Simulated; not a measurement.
# armchair graphene nanoribbon (N = 8, H edges): bands by functional and under strain, part 2 of 4

Wanted: the relaxed geometry and the bands of the armchair graphene nanoribbon (N = 8, H edges).

DFT PBE, plane waves, PAW; relaxation of a wire's period (the session's first sound run).

So far. Step 2 (Relaxation of atoms and period): The cell's length comes to 4.296 Å with spin left out.

## Step 3: Bands of the perfect wire

This step: DFT PBE, plane waves, PAW; channels and complex bands of a perfect wire.

At the relaxed period the Bloch states of the perfect wire are found at each energy: those that move forward count the open channels, and those that decay describe how a disturbance dies away inside the wire itself. An energy step of 0.035 eV is under the 0.039 eV that the program asks for its thermal average at 300 K.

File input.yaml:

```yaml
crystal:
  lattice:
    - [17.462, 0.0, 0.0]
    - [0.0, 7.0, 0.0]
    - [0.0, 0.0, 4.2959853705]
  atoms:
    - { symbol: C, position: [0.254433472, 0.5, 0.007218394] }
    - { symbol: C, position: [0.393956977, 0.5, 0.999879905] }
    - { symbol: C, position: [0.535233136, 0.5, 0.00061523] }
    - { symbol: C, position: [0.676546805, 0.5, 0.99938172] }
    - { symbol: C, position: [0.254433472, 0.5, 0.326114939] }
    - { symbol: C, position: [0.393956977, 0.5, 0.333453428] }
    - { symbol: C, position: [0.535233136, 0.5, 0.332718104] }
    - { symbol: C, position: [0.676546805, 0.5, 0.333951613] }
    - { symbol: H, position: [0.800420734, 0.5, 0.387504246] }
    - { symbol: H, position: [0.199555608, 0.5, 0.445829088] }
    - { symbol: C, position: [0.323429536, 0.5, 0.49938172] }
    - { symbol: C, position: [0.464743206, 0.5, 0.50061523] }
    - { symbol: C, position: [0.606019365, 0.5, 0.499879905] }
    - { symbol: C, position: [0.74554287, 0.5, 0.507218394] }
    - { symbol: C, position: [0.323429536, 0.5, 0.833951613] }
    - { symbol: C, position: [0.464743206, 0.5, 0.832718104] }
    - { symbol: C, position: [0.606019365, 0.5, 0.833453428] }
    - { symbol: C, position: [0.74554287, 0.5, 0.826114939] }
    - { symbol: H, position: [0.199555608, 0.5, 0.887504246] }
    - { symbol: H, position: [0.800420734, 0.5, 0.945829088] }
kpoints:
  mp_grid: { grid: [1, 1, 19] }
  band_path: { path: ["Γ", Z], npoints: 50 }
scf:
  occupations: { method: fermi_dirac, width: 0.05 }
hamiltonian:
  xc: pbe
output:
  transmission:
    e_range: [-2, 2]
    de: 0.035
    kmesh: [1, 1]
    reduced_basis: true
    leads: [[0, 0]]
  dos: { e_range: [-5, 4] }
  write_potential: true
  write_density: true
  volumetric_format: npy
  elf: true
```

Command:

```sh
> dft run input.yaml --threads 8 --pin off --max-ram 16384MiB --backend cpu --events-out ev --progress --plain --runs-dir out
```

Numbers of over 12 decimals in the logs are rounded to 6 here.

Output:

```text
[...]
Crystal: 20 atoms, lattice volume = 525.115 Å³
Basis set: ecut = 420 eV, 10295 PW (Γ)
Bands: 54, of which v1, the nominal top of the filled ones, is band 34 counted from 1 (33 counted from 0)
Symmetry: 8 space group operations
[...]
k-points: 10 of 19
[...]
SCF iter   1: F=—  HF=-4078.275530 eV  |F-HF|=—  |Δ(HF+E_count)|=         —  Δρ=2.46e-3  dr2=1.17e-1  ethr=1.77e-3  ⟨swp⟩=10.1  Hψ=3245  notcnv=0  defer=84
[...]
SCF iter   8: F=-4078.251598 eV  HF=-4078.251598 eV  |F-HF|=1.19e-8  |Δ(HF+E_count)|=   1.15e-7  Δρ=2.34e-6  dr2=2.82e-8  ethr=1.47e-10  ⟨swp⟩=23.9  Hψ=3602  notcnv=0
SCF 1 converged in 8 iterations: F = -4078.251598 eV  dr2 = 2.82e-8
[...]
NSCF: frozen V_eff on 51 k-points
transmission: 6 of 36 steps passed
transmission: 12 of 36 steps passed
[...]
transmission: 36 of 36 steps passed
WARN: The output density's exchange-correlation potential varies sharply where the density is thin. Do not read a vacuum level from v_tot or v_xc, or from such a field of the output density. On a cell that repeats whose density bears no net charge and no dipole along the vacuum's axis use v_es (v_loc + v_h of the components); under efield.dipole_correction with no amplitude use v_es + v_field, which holds any externa [...]
Second SCF, for the conductance: iteration 1, dr2 4.088e-7 eV
Second SCF, for the conductance: iteration 2, dr2 6.053e-8 eV
Second SCF, for the conductance: iteration 3, dr2 1.578e-8 eV
transmission: 6 of 36 steps passed
transmission: 12 of 36 steps passed
[...]
transmission: 36 of 36 steps passed
SCF converged after 8 iterations
Free energy (F): -4078.251598 eV
[...]
Internal energy: -4078.248839 eV  (E = F + TS)
E sigma→0 (E₀):  -4078.250218 eV
Entropy (-TS):   -0.002759 eV (-0.138 meV/atom)
Fermi energy:    -0.805472 eV
[...]
--- Band table (eV; the first three rows and the last of 10) ---
  k-point 0: bands = [... 30 lower, -2.8645, -2.6767, -2.0432, -0.9333, -0.6776, 0.3064, 0.7949, 1.1544, ... 16 higher]
  k-point 1: bands = [... 30 lower, -2.9718, -2.6821, -2.1740, -1.2423, -0.3760, 0.4480, 0.9241, 1.1370, ... 16 higher]
  k-point 2: bands = [... 30 lower, -3.2553, -2.7047, -2.4922, -1.6547, 0.0149, 0.8023, 1.0903, 1.2723, ... 16 higher]
  k-point 9: bands = [... 30 lower, -4.6939, -4.3944, -3.5068, -3.3438, 1.2022, 1.3898, 2.6657, 3.0454, ... 16 higher]
--- Transmission ---
  basis      : 1077 plane waves across, 6 finite elements along
  points     : 1, standing for a mesh of 1 x 1
  filling    : by a second SCF (3 iterations) under fermi_dirac of width 0.025852 eV on a mesh of 1 x 1 x 74, whose Fermi level is -0.805431 eV
  energies   : 115 from -2.000000 to 1.990000 eV about the Fermi level, 0.035000 eV apart; the leads are filled to 0.000000 eV, and channels, transmission and decay are at -0.005000 eV
  crystal 0  : C16H4, at the sites [0, 0], period 4.2960 Å: whole cells are its period
    offset         : up to 0.0000 Å between an atom of the period and one for which it stands
    filled         : 0.8 meV over the level at which it is neutral
    channels       : 0.000000e0 a spin
    conductance    : 8.9859e11 S/m² at 300 K; may be off by some 0.4 % by where its bands' edges are placed, 0.0 % from the distance to neutral
    slowest decay  : 0.0237 /Å at (0.0000, 0.0000)
```

The job ended after 5.9 min (8 threads of Arm Neoverse V2, shared host; peak memory 2.5 GiB; 30 min of CPU time).

Numbers from this step:

```yaml
channels_at_the_energy_nearest_the_fermi_level_one_spin: 0
conductance_of_the_lead_as_this_run_defines_it: 0.01418 G₀
slowest_decay_in_the_lead_at_the_energy_nearest_the_fermi_level: 0.0237 Å⁻¹
band_gap: 0.2557 eV
```

The open channels of the lead, one spin by energy, zero at the Fermi level:

| energy (eV) | open channels of the lead, one spin |
| --- | --- |
| -2.0000 | 3 |
| -1.7550 | 2 |
| -1.5100 | 2 |
| -1.2650 | 2 |
| -0.9850 | 1 |
| -0.7400 | 1 |
| -0.4950 | 1 |
| -0.2500 | 1 |
| -0.0050 | 0 |
| 0.2400 | 1 |
| 0.4850 | 1 |
| 0.7650 | 1 |
| 1.0100 | 1 |
| 1.2550 | 2 |
| 1.5000 | 2 |
| 1.7450 | 5 |

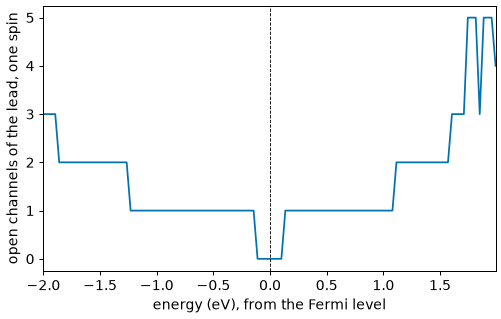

Open channels of the lead, one spin against energy.

The slowest values at each energy, most degenerate partners merged, listed up to 1.5 1/Å. Im kz of the slowest decaying states against energy, zero at the Fermi level:

| energy (eV) | decay 1 (Å⁻¹) | decay 2 (Å⁻¹) | decay 3 (Å⁻¹) | decay 4 (Å⁻¹) |
| --- | --- | --- | --- | --- |
| -2.000 | 0.0559 | 0.397 | 0.401 | 0.468 |
| -1.510 | 0.155 | 0.436 | 0.446 | 0.452 |
| -0.985 | 0.0974 | 0.194 | 0.465 | 0.482 |
| -0.495 | 0.144 | 0.208 | 0.485 | 0.506 |
| -0.005 | 0.0237 | 0.154 | 0.206 | 0.485 |
| 0.485 | 0.135 | 0.189 | 0.443 | 0.509 |
| 1.010 | 0.0619 | 0.150 | 0.366 | 0.513 |
| 1.500 | 0.0658 | 0.226 | 0.513 | 0.527 |

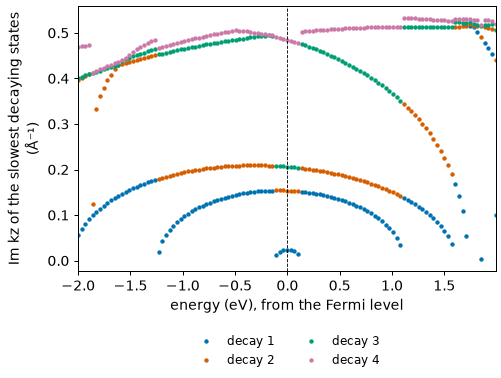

Im kz of the slowest decaying states, plotted against energy.

The electronic bands at the labelled points (eV, zero at the Fermi level):

| point | band 31 | band 32 | band 33 | band 34 | band 35 | band 36 | band 37 | band 38 |
| --- | --- | --- | --- | --- | --- | --- | --- | --- |
| Γ | -2.06 | -1.87 | -1.24 | -0.13 | 0.13 | 1.11 | 1.60 | 1.96 |
| Z | -3.74 | -3.74 | -2.62 | -2.62 | 2.10 | 2.10 | 3.66 | 3.66 |

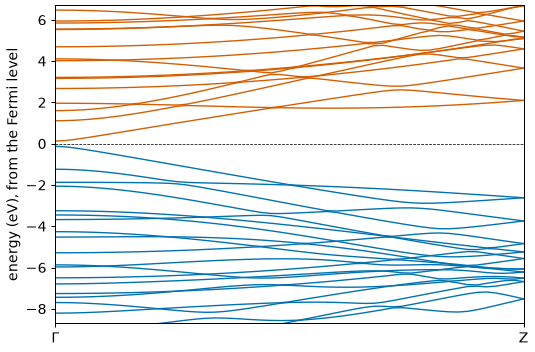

Electronic bands along the path; lines of filled and empty bands in two colours.

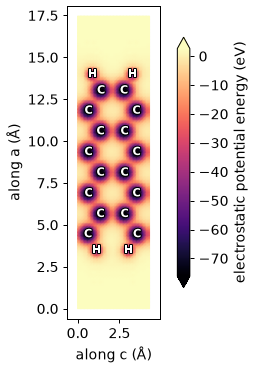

Electrostatic potential energy in the ca plane at fractional y = 0.500, with atoms of C and H within 0.2 Å of it. With pseudopotentials it is smooth inside the atoms' cores, unlike the true potential. The map starts off the cell's origin, so that atoms lie inside it.

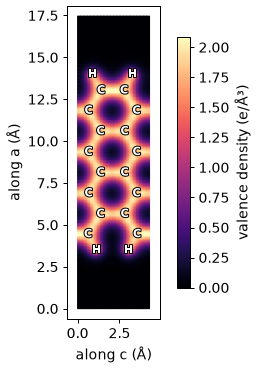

Valence density in the ca plane at fractional y = 0.500, with atoms of C and H within 0.2 Å of it. It is the smooth field of the valence electrons, not physical close to the nuclei. The map starts off the cell's origin, so that atoms lie inside it.

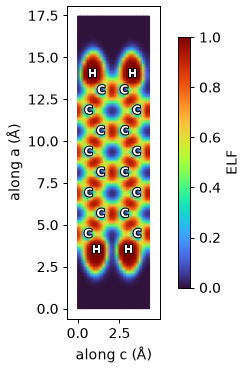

ELF in the ca plane at fractional y = 0.500, with atoms of C and H within 0.2 Å of it. It is the smooth field of the valence electrons, not physical close to the nuclei. The map starts off the cell's origin, so that atoms lie inside it.

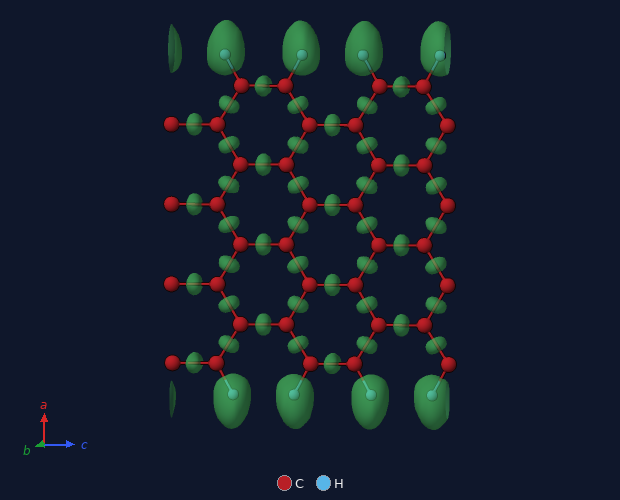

Surface of ELF = 0.85. 1×1×2 cells are drawn.

By hand: the program gives 8.9859 × 10^11 S/m² over the cell's cross-section of 122.23 Å² = 1.222 × 10^-18 m², so one cell conducts 1.098 × 10^-6 S. Divided by G0 = 2e²/h = 7.748 × 10^-5 S this is 0.0142 G0, a resistance of 910 kΩ.

At the computed energy nearest the Fermi level there are 0 channels a spin, and the thermal average gives 0.0142 G₀; the gap is 0.26 eV.

## Step 4: Levels at the same atoms, level LDA, cutoff 420 eV

This step: DFT LDA, plane waves, PAW; bands of a perfect wire at the PBE geometry.

The atoms stay at the PBE geometry and the functional changes. At fixed atoms LDA and the gradient-corrected functionals usually give like bands; this run checks that. Against the first PBE run of this kind, the mesh along the wire has 14 points against 19.

input.yaml: that of step 3 with these lines changed.

```diff
@@ -27,3 +27,3 @@
 kpoints:
-  mp_grid: { grid: [1, 1, 19] }
+  mp_grid: { grid: [1, 1, 14] }
   band_path: { path: ["Γ", Z], npoints: 50 }
@@ -32,14 +32,2 @@
 hamiltonian:
-  xc: pbe
-output:
-  transmission:
-    e_range: [-2, 2]
-    de: 0.035
-    kmesh: [1, 1]
-    reduced_basis: true
-    leads: [[0, 0]]
-  dos: { e_range: [-5, 4] }
-  write_potential: true
-  write_density: true
-  volumetric_format: npy
-  elf: true
+  xc: lda
```

Output:

```text
[...]
Crystal: 20 atoms, lattice volume = 525.115 Å³
Basis set: ecut = 420 eV, 10295 PW (Γ)
Bands: 54, of which v1, the nominal top of the filled ones, is band 34 counted from 1 (33 counted from 0)
Symmetry: 8 space group operations
[...]
k-points: 8 of 14
[...]
SCF iter   1: F=—  HF=-3948.828020 eV  |F-HF|=—  |Δ(HF+E_count)|=         —  Δρ=4.50e-3  dr2=1.59e-1  ethr=1.77e-3  ⟨swp⟩=9.1  Hψ=2453  notcnv=0  defer=71
[...]
SCF iter   8: F=-3948.798207 eV  HF=-3948.798207 eV  |F-HF|=4.00e-8  |Δ(HF+E_count)|=   1.49e-7  Δρ=2.32e-6  dr2=2.88e-8  ethr=1.47e-10  ⟨swp⟩=26.4  Hψ=3120  notcnv=0
SCF 1 converged in 8 iterations: F = -3948.798207 eV  dr2 = 2.88e-8
[...]
SCF converged after 8 iterations
Free energy (F): -3948.798207 eV
[...]
Internal energy: -3948.794535 eV  (E = F + TS)
E sigma→0 (E₀):  -3948.796371 eV
Entropy (-TS):   -0.003672 eV (-0.184 meV/atom)
Fermi energy:    -1.057787 eV
[...]
--- Band table (eV; the first three rows and the last of 8) ---
  k-point 0: bands = [... 30 lower, -3.1093, -2.9304, -2.2892, -1.1862, -0.9294, 0.0403, 0.5060, 0.8939, ... 16 higher]
  k-point 1: bands = [... 30 lower, -3.3041, -2.9400, -2.5216, -1.6381, -0.4926, 0.2916, 0.7406, 0.8599, ... 16 higher]
  k-point 2: bands = [... 30 lower, -3.7770, -3.0755, -2.9348, -2.2036, 0.0312, 0.7718, 0.8664, 1.3314, ... 16 higher]
  k-point 7: bands = [... 30 lower, -4.8039, -4.8039, -3.6723, -3.6723, 0.9911, 0.9911, 2.5659, 2.5659, ... 16 higher]
```

Wall time 8.6 s (8 threads); peak memory 1.7 GiB; 65 s of CPU time.

Numbers from this step:

```
energy at zero smearing : -3948.7964 eV
band gap                : 0.2568 eV
```

The electronic bands at the labelled points (eV, zero at the Fermi level):

| point | band 31 | band 32 | band 33 | band 34 | band 35 | band 36 | band 37 | band 38 |
| --- | --- | --- | --- | --- | --- | --- | --- | --- |
| Γ | -2.05 | -1.87 | -1.23 | -0.13 | 0.13 | 1.10 | 1.56 | 1.95 |
| Z | -3.75 | -3.75 | -2.61 | -2.61 | 2.05 | 2.05 | 3.62 | 3.62 |

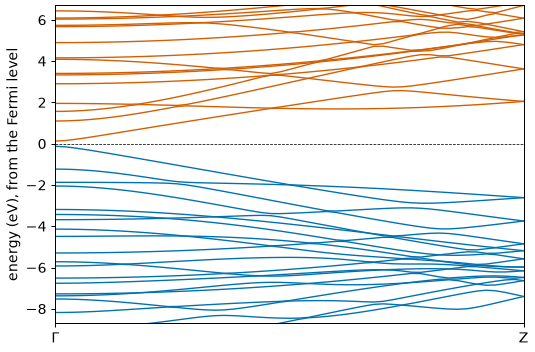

Electronic bands along the path; lines of filled and empty bands in two colours.

The gap is 0.257 eV, against 0.256 eV under PBE at the relaxed period.

## Step 5: Another level of theory, level PBEsol, cutoff 420 eV

This step: DFT PBEsol, plane waves, PAW; bands of a perfect wire at the PBE geometry.

The atoms stay at the PBE geometry and the functional changes. At fixed atoms LDA and the gradient-corrected functionals usually give like bands; this run checks that. Against the first PBE run of this kind, the mesh along the wire has 14 points against 19.

input.yaml: that of step 4 with these lines changed.

```diff
@@ -32,2 +32,2 @@
 hamiltonian:
-  xc: lda
+  xc: pbesol
```

Output:

```text
[...]
Crystal: 20 atoms, lattice volume = 525.115 Å³
Basis set: ecut = 420 eV, 10295 PW (Γ)
Bands: 54, of which v1, the nominal top of the filled ones, is band 34 counted from 1 (33 counted from 0)
Symmetry: 8 space group operations
[...]
k-points: 8 of 14
[...]
--- Band table (eV; the first three rows and the last of 8) ---
  k-point 0: bands = [... 30 lower, -2.9144, -2.7295, -2.0920, -0.9812, -0.7258, 0.2530, 0.7283, 1.1079, ... 16 higher]
  k-point 1: bands = [... 30 lower, -3.1087, -2.7397, -2.3241, -1.4368, -0.2847, 0.5049, 0.9629, 1.0752, ... 16 higher]
  k-point 2: bands = [... 30 lower, -3.5810, -2.8784, -2.7355, -2.0046, 0.2440, 0.9900, 1.0824, 1.5550, ... 16 higher]
  k-point 7: bands = [... 30 lower, -4.6088, -4.6088, -3.4776, -3.4776, 1.2258, 1.2258, 2.8045, 2.8045, ... 16 higher]
[key lines of the parts left out:]
SCF converged after 8 iterations
Free energy (F): -4009.006404 eV
Fermi energy:    -0.853537 eV
```

Elapsed: 8.9 s, on 8 threads; peak memory 1.7 GiB; 66 s of CPU time.

The gap is 0.255 eV, against 0.256 eV under PBE at the relaxed period.

## Step 6: Another level of theory, level r2SCAN, cutoff 500 eV

This step: DFT r2SCAN, plane waves, PAW; bands of a perfect wire at the PBE geometry.

The atoms stay at the PBE geometry and the functional changes. r2SCAN also reads the kinetic-energy density; it often gives larger moments and wider gaps than PBE, at a higher cost. Against the first PBE run of this kind, the cutoff is 500 eV against 420 and the mesh along the wire has 14 points against 19.

input.yaml: that of step 5 with these lines changed.

```diff
@@ -32,2 +32,2 @@
 hamiltonian:
-  xc: pbesol
+  xc: r2scan
```

Output:

```text
[...]
Crystal: 20 atoms, lattice volume = 525.115 Å³
Basis set: ecut = 500 eV, 13309 PW (Γ), exchange–correlation on 512×216×128 points (64 copies of the dense FFT grid, shifted against one another)
Bands: 54, of which v1, the nominal top of the filled ones, is band 34 counted from 1 (33 counted from 0)
Symmetry: 8 space group operations
[...]
k-points: 8 of 14
[...]
--- Band table (eV; the first three rows and the last of 8) ---
  k-point 0: bands = [... 30 lower, -3.0138, -2.8141, -2.1403, -0.9553, -0.6847, 0.3712, 0.8932, 1.2711, ... 16 higher]
  k-point 1: bands = [... 30 lower, -3.2166, -2.8259, -2.3839, -1.4418, -0.2116, 0.6378, 1.1403, 1.2388, ... 16 higher]
  k-point 2: bands = [... 30 lower, -3.7113, -2.9703, -2.8214, -2.0454, 0.3561, 1.1540, 1.2522, 1.7664, ... 16 higher]
  k-point 7: bands = [... 30 lower, -4.7984, -4.7984, -3.6137, -3.6137, 1.4292, 1.4292, 3.1047, 3.1047, ... 16 higher]
[key lines of the parts left out:]
SCF converged after 8 iterations
Free energy (F): -4089.749572 eV
Fermi energy:    -0.819984 eV
```

Wall time 16 s (8 threads); peak memory 2.7 GiB.

The gap is 0.271 eV, against 0.256 eV under PBE at the relaxed period.

## Step 7: Side by side

Times are for 8 threads of Arm Neoverse V2, shared host. The series side by side:

| no. | level | band gap (eV) | time | memory (GiB) |
| --- | --- | --- | --- | --- |
| 1 | LDA | 0.2568 | 8.6 s | 1.7 |
| 2 | PBEsol | 0.2554 | 8.9 s | 1.7 |
| 3 | r2SCAN | 0.2706 | 16 s | 2.7 |

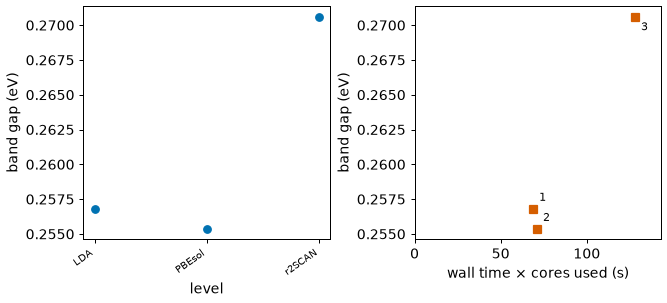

The series as plots; the last panel sets the first result against cost, with the runs numbered as in the table.

(Part 2 of 4 ends here.)

[Logs are printed without paths, hosts, clocks, repeated set-up lines and the standing remarks that a program may print on its own settings, such as how far it seeks lower states.]

[Hosts, paths, dates, database ids (printed as entryN), source tags and the programs' standing remarks are cut or masked in the printed files.]
